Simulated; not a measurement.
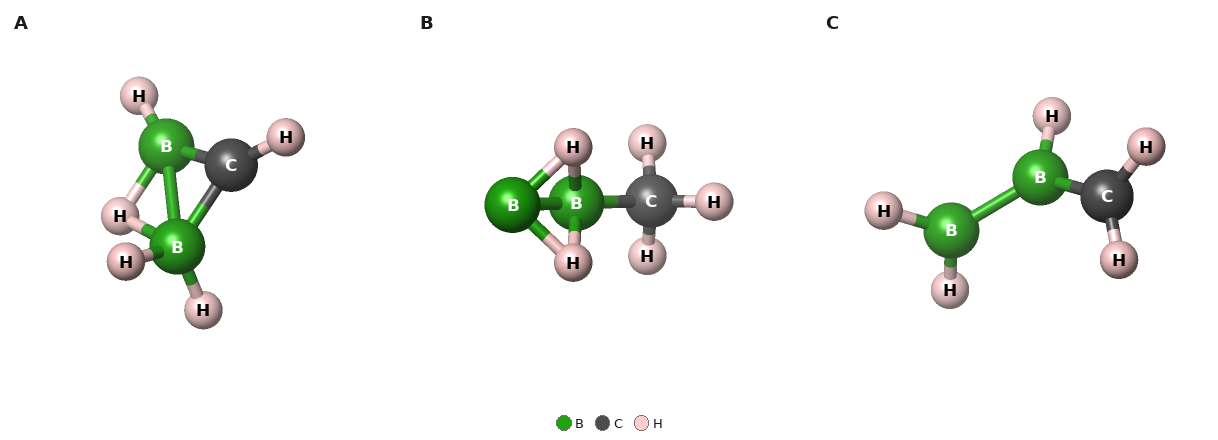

3 stationary structures of one formula. Charge 0, doublet. Geometries: PBE0-D4/def2-TZVP. Electronic energies: UHF-CCSD(T) (frozen core)/def2-TZVPP, without zero-point energy. No frequency run is at hand to confirm each as a minimum. Each is one conformer, not always the lowest.

> Rank them by energy, lowest first.

A is lowest (Cs); C lies 3.4 kcal/mol above it (C1), B lies 16.1 kcal/mol above it (Cs).

Cost: 3 timed runs behind this (CCSD(T)/def2-TZVPP; inputs of 8 atoms) took 33 to 37 s of wall time each, on 2 threads of Intel Xeon Platinum 8488C. The hosts were shared, and the program was a development build.
